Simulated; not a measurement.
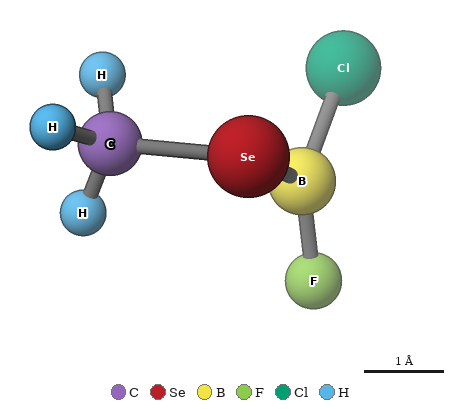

Starting structure of CH3BClFSe (coarse preliminary run). Style: ball-and-stick. Shown at a tilt.

The start comes from a force field.

The calculation used RKS PBE-D4/def2-SVP.

Input
```yaml
crystal:
  periodic: [false, false, false]
  atoms:
    - {symbol: C, position_ang: [-0.897500, 0.700100, -0.454600]}
    - {symbol: Se, position_ang: [-0.246900, 0.500600, 1.332300]}
    - {symbol: B, position_ang: [1.005100, -0.921200, 0.700300]}
    - {symbol: F, position_ang: [0.699900, -2.296100, 0.697100]}
    - {symbol: Cl, position_ang: [2.720400, -0.462800, 0.102200]}
    - {symbol: H, position_ang: [-1.732700, 1.542800, -0.448700]}
    - {symbol: H, position_ang: [-0.106200, 1.067700, -1.146700]}
    - {symbol: H, position_ang: [-1.350100, -0.188200, -0.837700]}
basis:
  gaussian: {orbitals: def2-SVP}
hamiltonian: {xc: pbe, dispersion: d4}
relax: {f_tol: 0.03, max_steps: 200}
```

### Where does the relaxation end?

F4 moves most after the best rigid fit: 1.34 Å. By element the largest moves are F 1.34 Å, Cl 1.28 Å, H 0.79 Å, Se 0.77 Å, B 0.20 Å, C 0.19 Å. Some distances before and after: B3–Cl5 1.874 → 1.770 Å, C1–H6 1.186 → 1.105 Å, B3–F4 1.408 → 1.333 Å, Se2–B3 1.997 → 1.940 Å. Bond angles that change, for instance: C1–Se2–B3 89.5° → 99.9°, Se2–B3–F4 124.0° → 117.9°, H6–C1–H7 105.6° → 110.1°. Among other motions, groups turn about Se2–B3 by about 90°. The energy falls by 0.963 eV in 15 geometry steps. The largest force component goes from 3 to 0.011 eV/Å.

The structure at the end:

```xyz
8

C    -0.8526    0.8677   -0.5305
Se   -0.6618   -0.1255    1.1577
B     0.9792   -1.0935    0.7930
F     1.4503   -1.9032    1.7417
Cl    1.8787   -0.9623   -0.7256
H    -1.8037    1.4258   -0.4578
H    -0.0092    1.5701   -0.6536
H    -0.8890    0.1639   -1.3807
```

After the run, drawn alike:

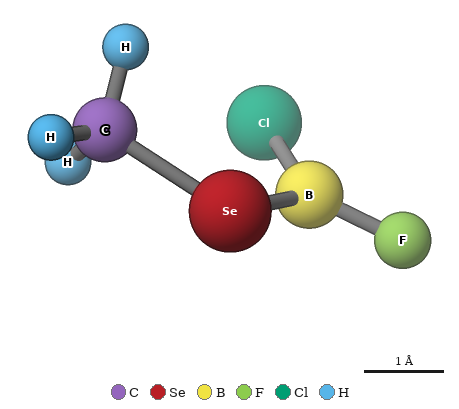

Time and hardware: a run of the calculation behind this (8 atoms in its input) needed 14 s of wall time on 4 threads of Intel Xeon Platinum 8581C. The command was `dft run in.yaml --threads 4 --pin off --events-out ev --progress --plain --max-ram 10444MiB`. The host was shared with other jobs. The program was a development build.
